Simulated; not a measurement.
# Zn2CdSe3: the cost of one run

Program: an electronic-structure code. Level of theory: DFT PBE, scalar-relativistic, plane waves, PAW. These are calculated values, not measurements.

1 further run of the same task is left out (set aside as unsound or not needed).

## (1) The structure to begin with

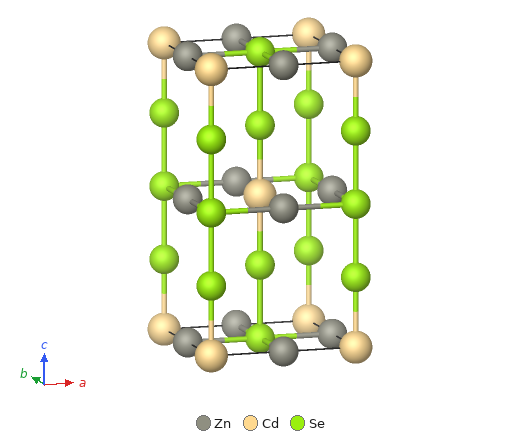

Start, viewed slightly off an axis; zinc grey, cadmium orange, selenium green. Atoms on the faces are drawn again on the opposite ones. The cell drawn here is the conventional one.

Structure file:

```cif
data_structure
_symmetry_space_group_name_H-M 'I4/mmm'
_symmetry_Int_Tables_number 139
_cell_length_a 5.4420
_cell_length_b 5.4420
_cell_length_c 10.4286
_cell_angle_alpha 90.000
_cell_angle_beta 90.000
_cell_angle_gamma 90.000
_cell_volume 308.84
loop_
_atom_site_label
_atom_site_type_symbol
_atom_site_symmetry_multiplicity
_atom_site_Wyckoff_symbol
_atom_site_fract_x
_atom_site_fract_y
_atom_site_fract_z
_atom_site_occupancy
Zn1 Zn 4 c 0.00000 0.50000 0.00000 1
Cd1 Cd 2 a 0.00000 0.00000 0.00000 1
Se1 Se 4 e 0.50000 0.50000 0.25576 1
Se2 Se 2 b 0.50000 0.50000 0.00000 1
```

It is the end of an earlier relaxation with the same method, from a generated guess; it needn't be the stable form of this composition. At a tolerance of 0.05 Å it has space group I4/mmm (No. 139); it has 25.74 Å³/atom, an uncorrected energy of +0.28 eV/atom over the elements.

## (2) Bands, states and charges

The input, input.yaml:

```yaml
crystal:
  lattice:
    - [-2.720983138, 2.720983138, 5.2143076011]
    - [2.720983138, -2.720983138, 5.2143076011]
    - [2.720983138, 2.720983138, -5.2143076011]
  atoms:
    - { symbol: Zn, position: [0.5, 0.0, 0.5] }
    - { symbol: Zn, position: [0.0, 0.5, 0.5] }
    - { symbol: Cd, position: [0.0, 0.0, 0.0] }
    - { symbol: Se, position: [0.7557596223, 0.7557596223, 0.0] }
    - { symbol: Se, position: [0.2442403777, 0.2442403777, 0.0] }
    - { symbol: Se, position: [0.5, 0.5, 0.0] }
basis:
  ecutwfc: 420
kpoints:
  mp_grid: { grid: [10, 10, 10] }
  band_path:
    path:
      - [[0.0, 0.0, 0.0], [0.0, 0.0, 0.5], [0.25, 0.25, 0.25], [0.0, 0.5, 0.0], [0.0, 0.0, 0.0], [0.5, 0.5, -0.5], [0.31807669, 0.68192331, -0.31807669]]
      - [[-0.31807669, 0.31807669, 0.31807669], [0.0, 0.0, 0.0]]
      - [[0.0, 0.0, 0.5], [-0.13615337, 0.13615337, 0.5]]
      - [[0.5, 0.5, -0.13615337], [0.5, 0.5, -0.5]]
    npoints: 14
hamiltonian:
  xc: pbe
scf:
  occupations: { method: gaussian, width: 0.1 }
  n_extra_bands: 15
output:
  forces: true
  stress: true
  eigenvalues: true
  populations: true
  dos: { projected: true, de: 0.02, nscf_kmesh: { grid: [12, 12, 12] } }
  bader: true
  write_density: true
  write_potential: true
  elf: true
  volumetric_format: npy
```

Run with:

```sh
dft run input.yaml --threads 1 --pin off --max-ram 2560MiB --backend cpu --events-out ev --progress --plain --runs-dir out
```

What time and memory should one allow on 1 thread of Arm Neoverse V2, shared host?

About 3.7 min, with a peak of 1.2 GiB.
